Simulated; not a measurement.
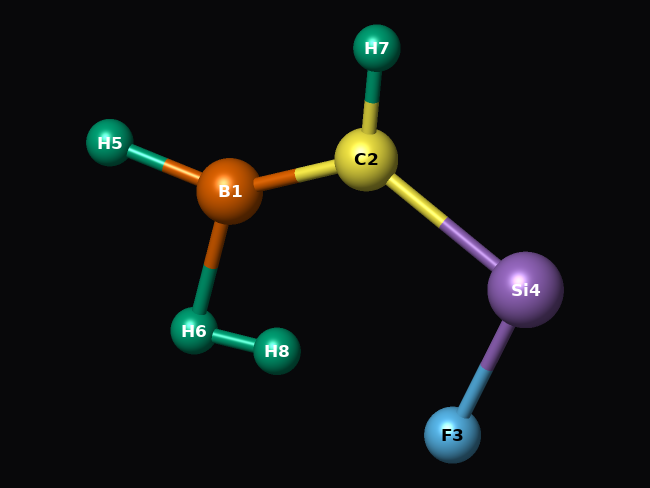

The computed structure is the end point of a PBE0-D4/def2-TZVP optimisation. No frequency run is at hand to confirm it as a minimum.

What are the angles C2–B1–H5, C2–B1–H6, H5–B1–H6, B1–C2–Si4, B1–C2–H7, Si4–C2–H7, C2–Si4–F3, B1–H6–H8?

```tsv
angle	degrees
C2–B1–H5	144.9
C2–B1–H6	125.9
H5–B1–H6	89.1
B1–C2–Si4	125.3
B1–C2–H7	117.5
Si4–C2–H7	117.2
C2–Si4–F3	97.7
B1–H6–H8	80.2
```

The PBE0-D4/def2-TZVP run behind this (8 atoms in its input) took 40 s (wall time) on 2 threads of Arm Neoverse V2. The host was shared, and the program was a development build.
